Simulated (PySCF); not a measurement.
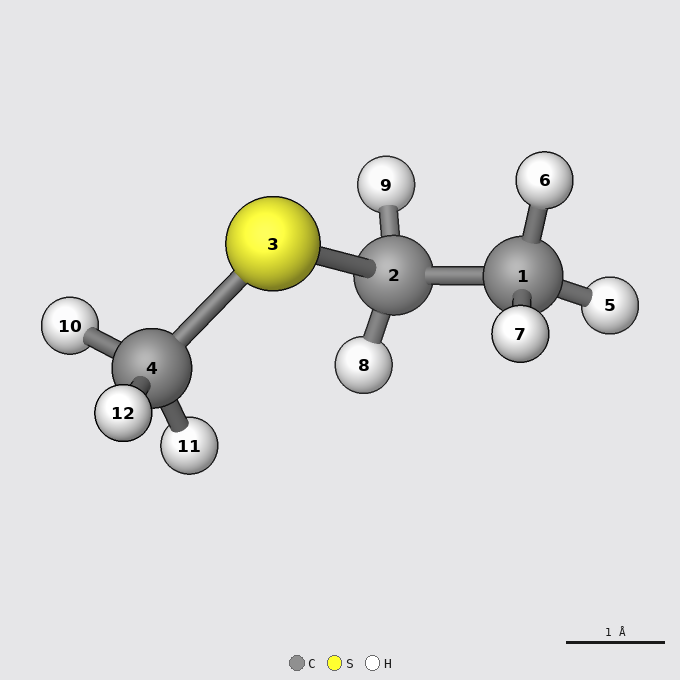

Atoms carry their numbers in the input. Geometry: a frame of a GFN2-xTB molecular-dynamics simulation, not a minimum.

Which atoms are bonded, and how long are the bonds?

```json
{"bond": "C1–C2", "length (Å)": "1.482", "order": "single"}
{"bond": "C1–H5", "length (Å)": "1.075", "order": "single"}
{"bond": "C1–H6", "length (Å)": "1.075", "order": "single"}
{"bond": "C1–H7", "length (Å)": "1.110", "order": "single"}
{"bond": "C2–S3", "length (Å)": "1.960", "order": "single"}
{"bond": "C2–H8", "length (Å)": "1.015", "order": "single"}
{"bond": "C2–H9", "length (Å)": "1.047", "order": "single"}
{"bond": "S3–C4", "length (Å)": "1.796", "order": "single"}
{"bond": "C4–H10", "length (Å)": "1.176", "order": "single"}
{"bond": "C4–H11", "length (Å)": "1.100", "order": "single"}
{"bond": "C4–H12", "length (Å)": "1.105", "order": "single"}
```

Time and hardware: the PBE0/pcSseg-1 NMR shielding run behind this (12 atoms in its input) took 26 s of wall time on one thread (processor not recorded).
